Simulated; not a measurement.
In doubt: masses and optical values from hybrid runs of this build are listed as unsure (in some of the runs), which bears on the screening that GW takes from such a start.

MoSeS (2H monolayer (Janus)), computed twice by G0W0.

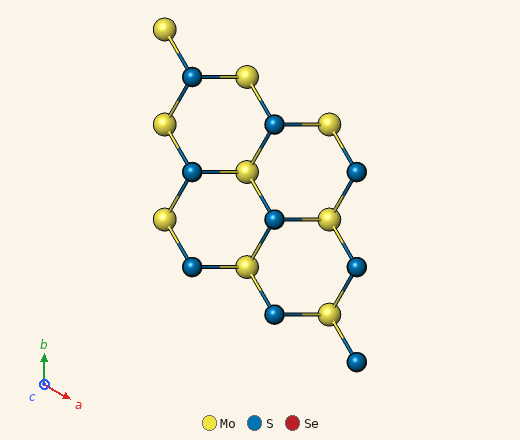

The structure (molybdenum yellow, sulfur blue, selenium red). 3×3×1 cells are drawn.

The cell holds 3 atoms: 1 Mo, 1 S and 1 Se. Cell: a = 3.252 Å, b = 3.252 Å, c = 29.700 Å, α = 90.0°, β = 90.0°, γ = 120.0°. Vacuum lies along c.

```xyz
3
Lattice="3.2516 0.0000 0.0000 -1.6258 2.8160 0.0000 0.0000 0.0000 29.7000" Properties=species:S:1:pos:R:3
Mo    0.0000    1.8773   14.9378
S     1.6258    0.9387   16.4653
Se    1.6258    0.9387   13.2347
```

The structure was relaxed with PBE. The runs that relaxed it are not among those shown.

The first (start PBE, 6×6×1 mesh, 245 empty bands, screening to 54 eV, PAW set soft_1 files; 4 threads of Arm Neoverse V1, shared host) gave, on its mesh: starting gap 1.55 eV, G0W0 gap 2.25 eV, mean of 1 + 4πα/V (set by the cell height) 3.26, 70 s.

Question: The second changes start from PBE to HSE06. What does it give?

It gave: starting gap 2.01 eV, G0W0 gap 2.47 eV, mean of 1 + 4πα/V (set by the cell height) 2.74, 3.8 min. The G0W0 gap moves by +0.22 eV, +0.46 eV from the start and −0.24 eV from the correction. Σc changes by −0.07 eV at the valence top and +0.24 eV at the conduction bottom, and Σx − Vxc between them by −0.53 eV.

Limits: not at the basis limit; coarse mesh for a sheet; no spin-orbit coupling.

[Paths, hosts, dates, memory and timing lines, banners, echoed tables and standing remarks are left out of the program output.]

[Logs are printed without paths, hosts, clocks, repeated set-up lines and the standing remarks that a program may print on its own settings, such as how far it seeks lower states.]

[Runs of the session that timed out or met a known fault of the program may be left out.]

[Cells called generated may have been cut or substituted from an entry of the Crystallography Open Database or the Materials Project.]

[Hosts, paths, dates, database ids (printed as entryN), source tags and the programs' standing remarks are cut or masked in the printed files.]
